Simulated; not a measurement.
# Thickness series of a HfB2/SiC/TaN junction, part 3 of 8

Wanted: T(E), the conductance and its decay constant for HfB2/SiC/TaN. The lower electrode is HfB2 AlB2(0001), the upper one TaN rock salt(111); the barrier is SiC zinc blende(111) (whole bilayers). In the first transport cell, after relaxation, the nearest pair of electrode and barrier is B–Si at 2.95 Å, along the normal, too long for a bond, at the lower face and N–Si at 1.79 Å, along the normal, at the upper one. A gap without bonds adds to the barrier. All share a net of side 3.097 Å, which strains the lower electrode by -1.7 %, the upper one by -0.9 % and the barrier by +0.0 %, against typed lattice constants near PBE's. The first steps treat the bulk electrodes alone.

PBE DFT, plane waves, PAW files (the session's first sound run).

So far: Set-up; Layer spacing of the electrode, 3 atoms, electrode HfB2 AlB2(0001); The strained electrode, 6 atoms, electrode TaN rock salt(111).

## (4) Relaxation

System of this step: HfB2/SiC/TaN. The cell holds 16 atoms: 2 Hf, 4 B, 3 C, 3 Si, 2 N and 2 Ta. Its edges and angles: a = 3.097 Å, b = 3.097 Å, c = 33.809 Å, α = 90.0°, β = 90.0°, γ = 120.0°. Vacuum lies along c.

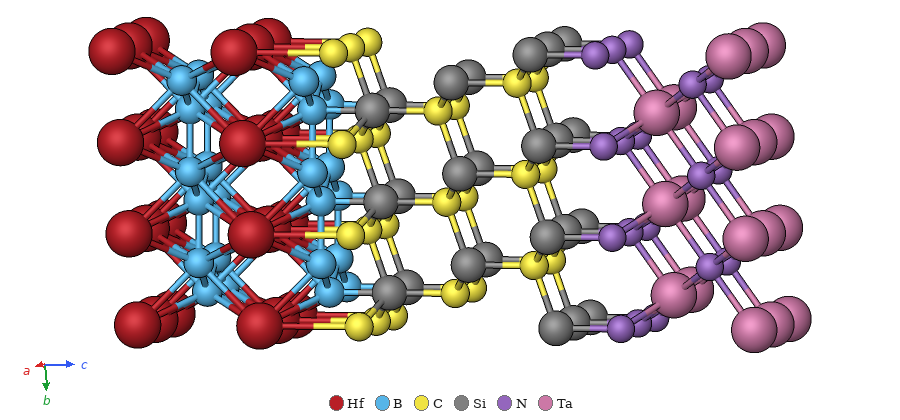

The cell of this step (hafnium red, boron blue, carbon yellow, silicon grey, nitrogen purple, tantalum pink). Bonds to atoms that aren't drawn are left out. 2×3×1 cells are drawn. Some periodic images of atoms are drawn too.

Tunnelling depends exponentially on distance, so the interfaces are relaxed first. A short slab in vacuum serves: only the barrier and the layers next to it are taken over, and later cells can add or drop layers in the barrier's middle. The dipole correction removes the field that unlike faces would set up across the vacuum.

The input, input.yaml:

```yaml
crystal:
  lattice:
    - [3.097, 0.0, 0.0]
    - [-1.5485, 2.6820806755, 0.0]
    - [0.0, 0.0, 33.8087982688]
  atoms:
    - { symbol: Hf, position: [0.0, 0.0, 0.2366247962] }
    - { symbol: B, position: [0.33333333, 0.66666667, 0.2888464755] }
    - { symbol: B, position: [0.66666667, 0.33333333, 0.2888464755] }
    - { symbol: Hf, position: [0.0, 0.0, 0.3410681549] }
    - { symbol: B, position: [0.33333333, 0.66666667, 0.3932898342] }
    - { symbol: B, position: [0.66666667, 0.33333333, 0.3932898342] }
    - { symbol: C, position: [0.0, 0.0, 0.4258257437] }
    - { symbol: Si, position: [0.33333333, 0.66666667, 0.4445255149] }
    - { symbol: C, position: [0.33333333, 0.66666667, 0.5006248284] }
    - { symbol: Si, position: [0.66666667, 0.33333333, 0.5193245996] }
    - { symbol: C, position: [0.66666667, 0.33333333, 0.5754239132] }
    - { symbol: Si, position: [0.0, 0.0, 0.5941236844] }
    - { symbol: "N", position: [0.0, 0.0, 0.6494347305] }
    - { symbol: Ta, position: [0.33333333, 0.66666667, 0.6874148883] }
    - { symbol: "N", position: [0.66666667, 0.33333333, 0.725395046] }
    - { symbol: Ta, position: [0.0, 0.0, 0.7633752038] }
kpoints:
  mp_grid: { grid: [8, 8, 1] }
scf:
  occupations: { method: fermi_dirac, width: 0.1 }
  max_iter: 150
hamiltonian:
  xc: pbe
efield:
  axis: 3
  dipole_correction: true
relax:
  f_tol: 0.04
  max_steps: 60
output:
  forces: true
```

The run is started by

```sh
$ dft run input.yaml --threads 4 --pin off --max-ram 10240MiB --backend cpu --events-out ev --progress --plain --runs-dir out
```

Numbers of over 12 decimals in the logs are rounded to 6 here.

Output:

```text
[...]
Crystal: 16 atoms, lattice volume = 280.830 Å³
Basis set: ecut = 420 eV, 5465 PW (Γ), exchange–correlation on 48×48×480 points (8 copies of the dense FFT grid, shifted against one another)
Bands: 78, of which v1, the nominal top of the filled ones, is band 62 counted from 1 (61 counted from 0)
Symmetry: 6 space group operations
[...]
k-points: 10 of 64 (time reversal used)
[...]
SCF iter   1: F=—  HF=-55358.074996 eV  |F-HF|=—  |Δ(HF+E_count)|=         —  Δρ=1.10e-2  dr2=1.06e1  ethr=1.77e-3  p=0.015 e·Å  D=9.87e-3 V/Å  ΔV_dip=-0.33 eV  dr2_dipole=5.01e-1  V_vac-E_F(+/−)=5.10/5.45 eV  ⟨swp⟩=8.5  Hψ=4119  notcnv=0  defer=6
efield: sawtooth ramp at fractional position 0.9500 (placed from the atoms, in the widest stretch of the axis that holds none; the zero of the levels goes with the place), width 0.1000; the density the first Hamiltonian is built on has a dipole p = 0.015 e·Å; the dipole correction subtracts the counter field D = 9.87e-3 V/Å, which shifts the + side's vacuum level by -0.33 eV against the − side's; the planar-averaged density in the ramp window peaks in size at 1.1e-4 e/Å³
[...]
SCF iter   2: F=—  HF=-55357.872728 eV  |F-HF|=—  |Δ(HF+E_count)|=   2.02e-1  Δρ=3.41e-3  dr2=1.03e-1  ethr=1.77e-3  p=-0.007 e·Å  D=-4.75e-3 V/Å  ΔV_dip=0.16 eV  dr2_dipole=8.73e-3  V_vac-E_F(+/−)=4.87/4.71 eV  ⟨swp⟩=2.2  Hψ=1014  notcnv=0  defer=15
[...]
SCF iter   7: F=-55357.865513 eV  HF=-55357.865517 eV  |F-HF|=3.93e-6  |Δ(HF+E_count)|=   1.82e-6  Δρ=2.44e-5  dr2=5.47e-6  ethr=3.23e-8  p=-0.014 e·Å  D=-8.95e-3 V/Å  ΔV_dip=0.30 eV  dr2_dipole=5.40e-7  V_vac-E_F(+/−)=4.91/4.61 eV  ⟨swp⟩=5.4  Hψ=3004  notcnv=0
WARN: efield: at this solve's end the planar-averaged density reaches 1.09e-5 e/Å³ inside the ramp window [0.9204, 0.0796] (bound 1e-5 e/Å³), and -1.41e-6 e/Å³ on another of its planes; the window's nearer edge stands 5.31 Å from this solve's nearest atom along the axis. Its work functions, free energy, forces, stress, dipole, levels and responses can be off, and this figure does not tell by how much. A short vacuum, a low `basis.ecutwfc` or `basis.ecutrho_ratio` and negative occupations (`scf.occupations.method`) can put density there. See the manual's quickstart, § The vacuum guard
SCF 1 converged in 7 iterations: F = -55357.865513 eV  dr2 = 5.47e-6
[...]
relax step   1: F+E_penalty+E_count = -55357.86551331 eV  Δ(F+E_penalty+E_count) = +0.000e0 eV  max|allowed force component| = 7.920e0 eV/Å  Δτ_max = 0.0000 Å  (7 SCF iters, dr2 threshold 4.00e-5 eV, accepted)
[...]
SCF iter   1: F=—  HF=-55359.577185 eV  |F-HF|=—  |Δ(HF+E_count)|=         —  Δρ=1.40e-2  dr2=1.67e0  ethr=1.38e-3  p=-0.014 e·Å  D=-8.95e-3 V/Å  ΔV_dip=0.30 eV  dr2_dipole=1.39e-1  V_vac-E_F(+/−)=4.96/4.66 eV  ⟨swp⟩=1.1  Hψ=3110  notcnv=0  defer=13
efield: sawtooth ramp at fractional position 0.9482 (placed anew in the vacuum of the place that an earlier solve handed on: the zero of the levels moves with the ramp), width 0.1000; the density the first Hamiltonian is built on has a dipole p = -0.014 e·Å; the dipole correction subtracts the counter field D = -8.95e-3 V/Å, which shifts the + side's vacuum level by +0.30 eV against the − side's; the planar-averaged density in the ramp window peaks in size at 1.2e-5 e/Å³
[...]
SCF iter   2: F=—  HF=-55359.476975 eV  |F-HF|=—  |Δ(HF+E_count)|=   1.00e-1  Δρ=9.48e-3  dr2=8.02e-1  ethr=1.35e-3  p=-0.012 e·Å  D=-7.96e-3 V/Å  ΔV_dip=0.27 eV  dr2_dipole=1.67e-1  V_vac-E_F(+/−)=4.91/4.64 eV  ⟨swp⟩=3.1  Hψ=1487  notcnv=0  defer=13
[...]
SCF iter   7: F=-55359.341987 eV  HF=-55359.342021 eV  |F-HF|=3.37e-5  |Δ(HF+E_count)|=   2.31e-6  Δρ=3.89e-5  dr2=3.16e-5  ethr=8.06e-8  p=-0.010 e·Å  D=-6.31e-3 V/Å  ΔV_dip=0.21 eV  dr2_dipole=5.80e-6  V_vac-E_F(+/−)=4.89/4.68 eV  ⟨swp⟩=3.9  Hψ=3331  notcnv=0
SCF 2 converged in 7 iterations: F = -55359.341987 eV  dr2 = 3.16e-5
relax step   2: F+E_penalty+E_count = -55359.34198748 eV  Δ(F+E_penalty+E_count) = -1.476e0 eV  max|allowed force component| = 5.097e0 eV/Å  Δτ_max = 0.1947 Å  (7 SCF iters, dr2 threshold 1.00e-4 eV, accepted)
[...]
SCF iter   1: F=—  HF=-55361.756263 eV  |F-HF|=—  |Δ(HF+E_count)|=         —  Δρ=1.81e-2  dr2=3.17e0  ethr=2.55e-3  p=-0.010 e·Å  D=-6.31e-3 V/Å  ΔV_dip=0.21 eV  dr2_dipole=6.22e-1  V_vac-E_F(+/−)=5.08/4.87 eV  ⟨swp⟩=1.0  Hψ=3379  notcnv=0  defer=9
efield: sawtooth ramp at fractional position 0.9482 (handed on by an earlier solve), width 0.1000; the density the first Hamiltonian is built on has a dipole p = -0.010 e·Å; the dipole correction subtracts the counter field D = -6.31e-3 V/Å, which shifts the + side's vacuum level by +0.21 eV against the − side's; the planar-averaged density in the ramp window peaks in size at 8.9e-6 e/Å³
[...]
SCF iter   2: F=—  HF=-55361.457636 eV  |F-HF|=—  |Δ(HF+E_count)|=   2.99e-1  Δρ=1.10e-2  dr2=9.14e-1  ethr=2.55e-3  p=-0.006 e·Å  D=-3.95e-3 V/Å  ΔV_dip=0.13 eV  dr2_dipole=1.33e-1  V_vac-E_F(+/−)=4.87/4.74 eV  ⟨swp⟩=3.3  Hψ=1438  notcnv=0  defer=9
[...]
SCF iter   7: F=-55361.289632 eV  HF=-55361.289643 eV  |F-HF|=1.11e-5  |Δ(HF+E_count)|=   7.74e-5  Δρ=4.91e-5  dr2=1.57e-5  ethr=8.06e-8  p=-0.006 e·Å  D=-3.85e-3 V/Å  ΔV_dip=0.13 eV  dr2_dipole=9.03e-7  V_vac-E_F(+/−)=4.86/4.73 eV  ⟨swp⟩=4.1  Hψ=3518  notcnv=0
SCF 3 converged in 7 iterations: F = -55361.289632 eV  dr2 = 1.57e-5
relax step   3: F+E_penalty+E_count = -55361.28963218 eV  Δ(F+E_penalty+E_count) = -1.948e0 eV  max|allowed force component| = 2.783e0 eV/Å  Δτ_max = 0.1949 Å  (7 SCF iters, dr2 threshold 1.00e-4 eV, accepted)
[...]
relax step   4: F+E_penalty+E_count = -55362.16103969 eV  Δ(F+E_penalty+E_count) = -8.714e-1 eV  max|allowed force component| = 9.746e-1 eV/Å  Δτ_max = 0.1950 Å  (7 SCF iters, dr2 threshold 1.00e-4 eV, accepted)
[...]
relax step   5: F+E_penalty+E_count = -55362.64019704 eV  Δ(F+E_penalty+E_count) = -4.792e-1 eV  max|allowed force component| = 7.164e-1 eV/Å  Δτ_max = 0.2000 Å  (7 SCF iters, dr2 threshold 1.00e-4 eV, accepted)
[...]
relax step   6: F+E_penalty+E_count = -55362.90966184 eV  Δ(F+E_penalty+E_count) = -2.695e-1 eV  max|allowed force component| = 3.932e-1 eV/Å  Δτ_max = 0.2000 Å  (7 SCF iters, dr2 threshold 6.29e-5 eV, accepted)
[...]
relax step   7: F+E_penalty+E_count = -55363.01068395 eV  Δ(F+E_penalty+E_count) = -1.010e-1 eV  max|allowed force component| = 1.762e-1 eV/Å  Δτ_max = 0.2000 Å  (7 SCF iters, dr2 threshold 4.66e-5 eV, accepted)
[...]
relax step   8: F+E_penalty+E_count = -55363.01414624 eV  Δ(F+E_penalty+E_count) = -3.462e-3 eV  max|allowed force component| = 2.088e-1 eV/Å  Δτ_max = 0.0571 Å  (8 SCF iters, dr2 threshold 6.23e-6 eV, accepted)
[...]
relax step   9: F+E_penalty+E_count = -55363.01721236 eV  Δ(F+E_penalty+E_count) = -3.066e-3 eV  max|allowed force component| = 5.913e-2 eV/Å  Δτ_max = 0.0347 Å  (7 SCF iters, dr2 threshold 8.75e-6 eV, accepted)
SCF iter   1: F=—  HF=-55363.018417 eV  |F-HF|=—  |Δ(HF+E_count)|=         —  Δρ=1.04e-3  dr2=2.87e-2  ethr=2.58e-4  p=-0.010 e·Å  D=-6.32e-3 V/Å  ΔV_dip=0.21 eV  dr2_dipole=7.93e-3  V_vac-E_F(+/−)=4.85/4.63 eV  ⟨swp⟩=2.0  Hψ=1149  notcnv=0  defer=23
[...]
SCF iter   7: F=-55363.017766 eV  HF=-55363.017766 eV  |F-HF|=1.23e-8  |Δ(HF+E_count)|=   2.98e-8  Δρ=2.55e-6  dr2=2.60e-8  ethr=8.06e-11  p=-0.010 e·Å  D=-6.38e-3 V/Å  ΔV_dip=0.22 eV  dr2_dipole=4.99e-9  V_vac-E_F(+/−)=4.85/4.63 eV  ⟨swp⟩=5.7  Hψ=3048  notcnv=0
[...]
SCF 10 converged in 7 iterations: F = -55363.017766 eV  dr2 = 2.60e-8
relax step  10: F+E_penalty+E_count = -55363.01776625 eV  Δ(F+E_penalty+E_count) = -5.539e-4 eV  max|allowed force component| = 1.920e-2 eV/Å  Δτ_max = 0.0137 Å  (7 SCF iters, accepted)
SCF converged after 7 iterations
Free energy (F): -55363.017766 eV
[...]
Internal energy: -55362.807298 eV  (E = F + TS)
E sigma→0 (E₀):  -55362.912532 eV
Entropy (-TS):   -0.210468 eV (-13.154 meV/atom)
Fermi energy:    7.767427 eV
Dipole field:    D = -0.006304 V/Å  (p = -0.009784 e·Å, saw-weighted, corrected)
Work function:   Φ+ = 4.8462 eV   Φ− = 4.6327 eV
Levels:          The Fermi level and band energies are counted from a zero that moves with the ramp; work functions are not
Vacuum region:   at the solve's end the planar-averaged density reaches 4.36e-5 e/Å³ inside the ramp window [0.9186, 0.0778] (bound 1e-5 e/Å³); by the running means of the window's planes the mean density over a ramp is at most 4.34e-5 e/Å³, which is held to the bound (the quickstart, § The vacuum guard, A window that rings)
[...]
--- Forces (eV/Å), atoms counted from 1 ---
  atom   1  Hf     0.00000000     0.00000000     0.00558908
  atom   2  B      0.00000000     0.00000000    -0.00221480
  atom   3  B     -0.00000000    -0.00000000    -0.00202550
  atom   4  Hf     0.00000000     0.00000000     0.00440312
  atom   5  B      0.00000000     0.00000000    -0.00023755
  atom   6  B     -0.00000000    -0.00000000    -0.00191777
  atom   7  C      0.00000000     0.00000000    -0.01919560
  atom   8  Si    -0.00000000    -0.00000000     0.01785411
  atom   9  C      0.00000000     0.00000000    -0.01051917
  atom  10  Si    -0.00000000    -0.00000000     0.01512220
  atom  11  C      0.00000000     0.00000000    -0.00185578
  atom  12  Si    -0.00000000    -0.00000000    -0.00980281
  atom  13  N     -0.00000000    -0.00000000     0.00863584
  atom  14  Ta    -0.00000000    -0.00000000    -0.00299979
  atom  15  N      0.00000000     0.00000000    -0.00251951
  atom  16  Ta    -0.00000000    -0.00000000     0.00172415
  max |Σ_I F_I| component: 4.02e-5 eV/Å
--- Relaxed structure (10 steps of the walk, 10 accepted, 0 SCFs on fresh bases) ---
  F+E_penalty+E_count = -55363.01776625 eV   max|allowed force component| = 1.920e-2 eV/Å
  atoms:
    - { symbol: Hf, position: [-7.577177069085148e-18, 0, 0.217869] }
    - { symbol: B, position: [0.333333, 0.666667, 0.268253] }
    - { symbol: B, position: [0.666667, 0.333333, 0.268257] }
    - { symbol: Hf, position: [-8.159258104546341e-18, 0, 0.320872] }
    - { symbol: B, position: [0.333333, 0.666667, 0.370288] }
    - { symbol: B, position: [0.666667, 0.333333, 0.370552] }
    - { symbol: C, position: [8.269841213439219e-18, 0, 0.446296] }
    - { symbol: Si, position: [0.333333, 0.666667, 0.457554] }
    - { symbol: C, position: [0.333333, 0.666667, 0.516450] }
    - { symbol: Si, position: [0.666667, 0.333333, 0.533723] }
    - { symbol: C, position: [0.666667, 0.333333, 0.591153] }
    - { symbol: Si, position: [5.761994816477501e-18, 0, 0.608386] }
    - { symbol: N, position: [4.7949740869632834e-18, 0, 0.661304] }
    - { symbol: Ta, position: [0.333333, 0.666667, 0.696161] }
    - { symbol: N, position: [0.666667, 0.333333, 0.733217] }
    - { symbol: Ta, position: [1.504773622803431e-18, 0, 0.767100] }
```

Run time: 43 s. Hardware: 4 threads of Arm Neoverse V2, shared host; peak memory 0.91 GiB.

Relaxation path:

| step | energy less that of the first step (eV) | largest force component (eV/Å) |
| --- | --- | --- |
| 1 | 0.0000 | 7.9201 |
| 2 | -1.4765 | 5.0973 |
| 3 | -3.4241 | 2.7834 |
| 4 | -4.2955 | 0.9746 |
| 5 | -4.7747 | 0.7164 |
| 6 | -5.0441 | 0.3932 |
| 7 | -5.1452 | 0.1762 |
| 8 | -5.1486 | 0.2088 |
| 9 | -5.1517 | 0.0591 |
| 10 | -5.1523 | 0.0192 |

Forces are held to the 6 operations that the run works with; a distortion that breaks them can't arise in this run.

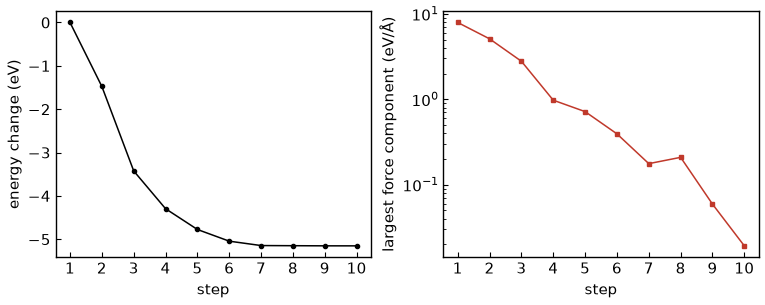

Energy and largest force along the relaxation.

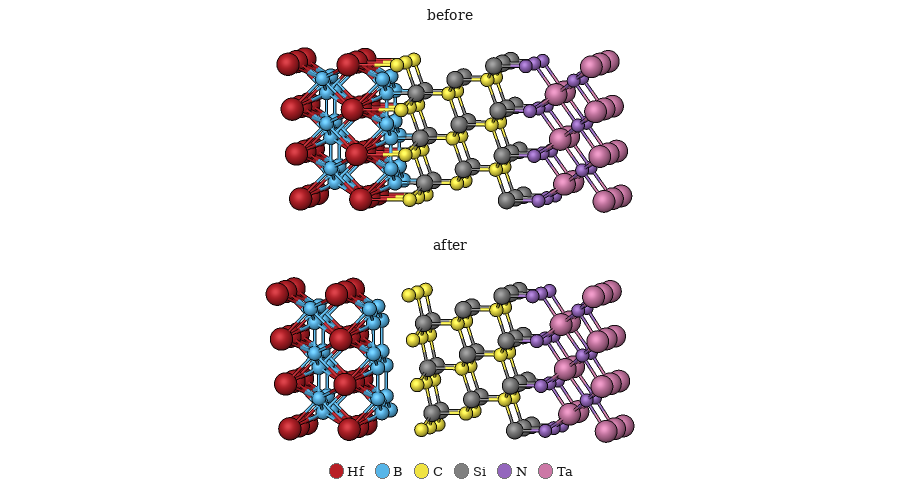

The structure before and after the relaxation, drawn at the same scale. Bonds to atoms that aren't drawn are left out.

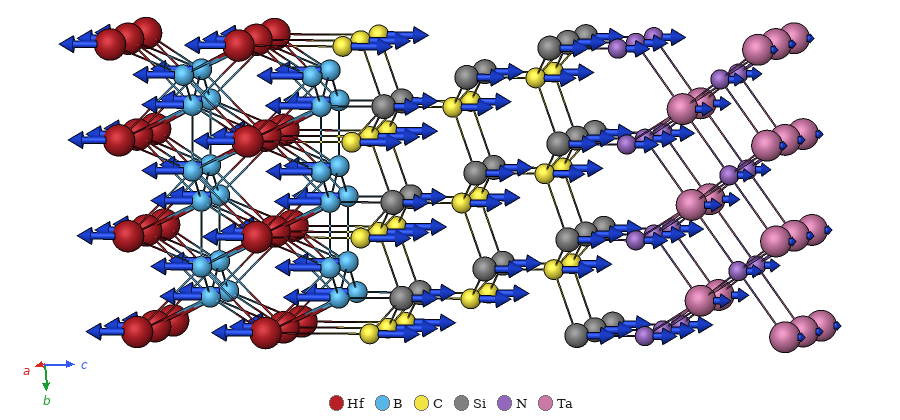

Displacements in the relaxation, exaggerated; the longest in the cell stands for 0.78 Å. Bonds to atoms that aren't drawn are left out. 2×3×1 cells are drawn. Some periodic images of atoms are drawn too.

The atoms that moved most (Å):

| atom | dx | dy | dz | length |
| --- | --- | --- | --- | --- |
| B5 | 0.000 | 0.000 | -0.778 | 0.778 |
| B6 | 0.000 | 0.000 | -0.769 | 0.769 |
| B2 | 0.000 | 0.000 | -0.696 | 0.696 |
| B3 | 0.000 | 0.000 | -0.696 | 0.696 |
| C7 | 0.000 | 0.000 | 0.692 | 0.692 |
| Hf4 | 0.000 | 0.000 | -0.683 | 0.683 |
| Hf1 | 0.000 | 0.000 | -0.634 | 0.634 |
| C9 | 0.000 | 0.000 | 0.535 | 0.535 |

This step gave:

- free energy: -55363.0178 eV
- Fermi energy: 7.767 eV

The largest force component on a free atom ends at 0.019 eV/Å. At one or more of this run's solves the program warned of density in the dipole ramp over its bound, where dipole, forces and levels can be off.

[end of part 3 of 8]

[Logs are printed without paths, hosts, clocks, repeated set-up lines and the standing remarks that a program may print on its own settings, such as how far it seeks lower states.]

[Hosts, paths, dates, database ids (printed as entryN), source tags and the programs' standing remarks are cut or masked in the printed files.]
